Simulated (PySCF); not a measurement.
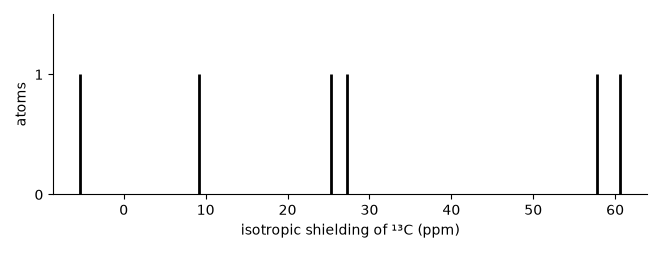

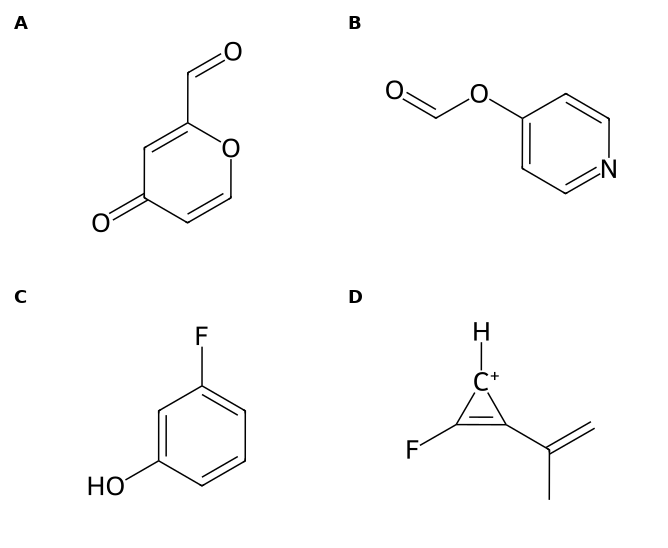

The sticks are computed shieldings of one of the molecules, for one fixed geometry (GFN2-xTB) with near-equal lines merged to their mean. Low shielding means a high chemical shift. Method: GIAO PBE0/pcSseg-1 NMR shielding, non-relativistic, gas phase (PySCF 2.14.0).

> Match the spectrum to a structure.

A, `O=Cc1cc(=O)cco1`. Its 6 C atoms give lines at −5.3, 9.1, 25.3, 27.3, 57.8, 60.6 ppm.

Timing: 4 timed runs behind this (PBE0/pcSseg-1 NMR shielding; inputs of 13 to 14 atoms) needed 20 to 27 s of wall time each, on one thread (processor not recorded).
